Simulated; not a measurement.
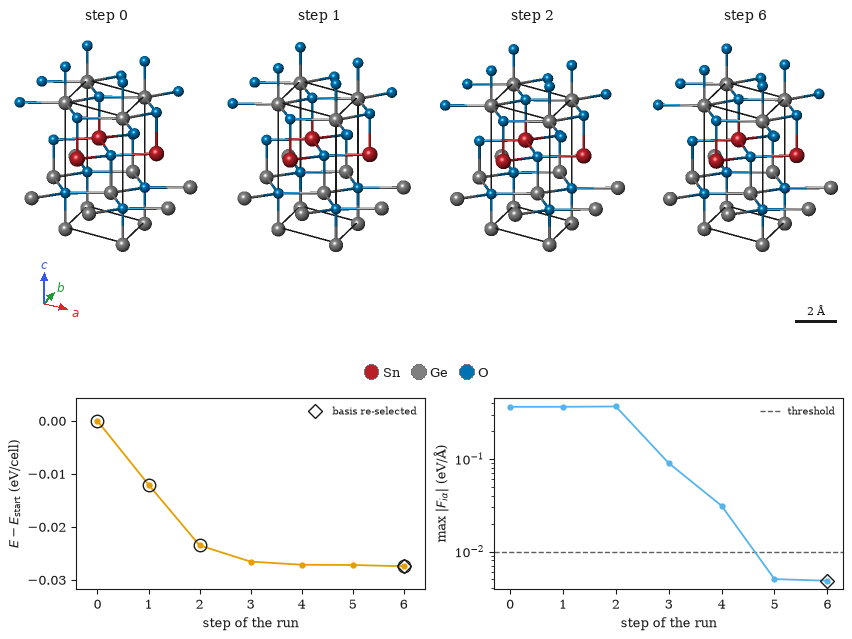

Frames of a relaxation of a crystal of SnGe$_{2}$O$_{3}$ (built on the MnCd2Te3-156 type type), marked on the history of the run. The picture is a ball-and-stick view of the cell of the calculation, seen slightly off an axis.

Theory: DFT, r2SCAN+rVV10, plane waves, PAW. (plane-wave cutoff 500 eV; k-point mesh 6 × 6 × 4; occupations fermi dirac; smearing width 0.03 eV; no spin polarisation; cell and atoms relaxed; force threshold 0.01 eV/Å; at most 120 steps)

What happens along the run?

Over 5 accepted moves (6 points after the start) the energy falls by 27.4 meV per cell of the calculation. The largest force component goes from 0.36 to 0.0048 eV/Å. The pressure goes from −0.52 to −0.01 GPa. At 1 point the geometry stayed and the basis and grid were re-selected for the new cell (energy shift of 0.2 meV per cell of the calculation at most each time). A Ge atom moves most relative to the cell: 0.013 Å along +c. By element the largest moves are Ge 0.013 Å, Sn 0.008 Å, O 0.008 Å. Cell: a = b 4.050 → 4.107 Å (+1.4 %), c 6.477 → 6.341 Å (−2.1 %). Volume +0.7 %. Among the contacts that change: Ge–O 1.918 → 1.869 Å, O–Sn 2.109 → 2.066 Å, Ge–O 1.858 → 1.816 Å, Ge–O 2.345 → 2.379 Å. The space group stays P3m1 (No. 156). The run took 65 s on 2 threads of Intel(R) Xeon(R) Platinum 8488C (Sapphire Rapids), on a shared host, peak memory 0.72 GiB. From step 0 to 1: an O atom moves most (0.02 Å), volume −0.2 %, energy −12.0 meV per cell of the calculation. From step 1 to 2: a Ge atom moves most (0.02 Å), volume +0.6 %, energy −11.5 meV per cell of the calculation. From step 2 to 6: an O atom moves most (0.02 Å), volume +0.3 %, energy −3.9 meV per cell of the calculation.
